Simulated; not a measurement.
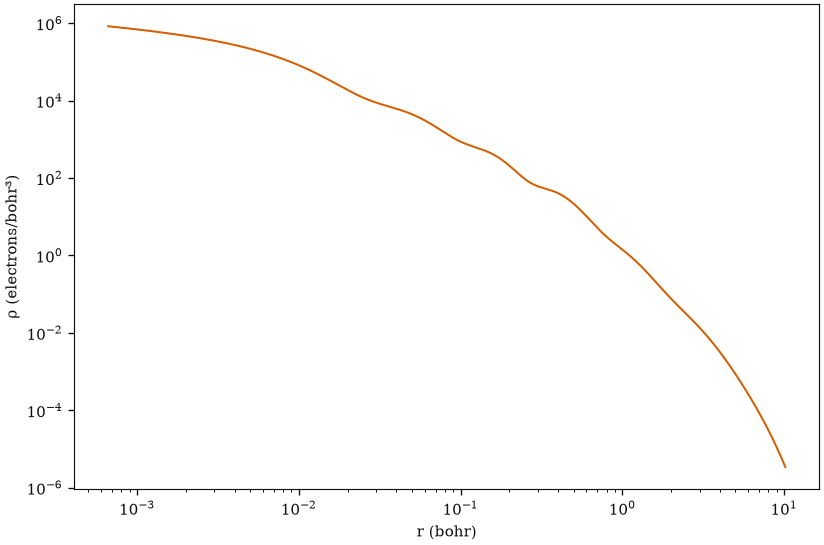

A free Os atom; electrons: [Xe] 4f14 5d5 6s2 6p1. Level of theory: scalar-relativistic Kohn-Sham, PBE, spin-unpolarised, spherical densities, finite nucleus. Computed with the in-house radial solver.

The plot shows the electron density ρ(r) on a logarithmic scale.

**Describe it and give its main numbers.**

The density falls from 830000 electrons/bohr³ at the inner end (r = 0.00066 bohr) to 0.001 at r = 4.88 bohr, a common measure of the size of an atom or ion. The highest occupied orbital, 6p (⟨r⟩ = 4.13 bohr, −2.41 eV), is also the most diffuse and sets the fall-off far out: over the last part drawn ln ρ falls by 1.0 per bohr, against 2√(−2ε) = 0.84 for the pure exponential. The steps in the slope mark the shells; the radial density has its minima at 0.023, 0.098 and 0.28 bohr.

Cost: the run behind this took 0.13 s of wall time on one thread (processor not recorded).
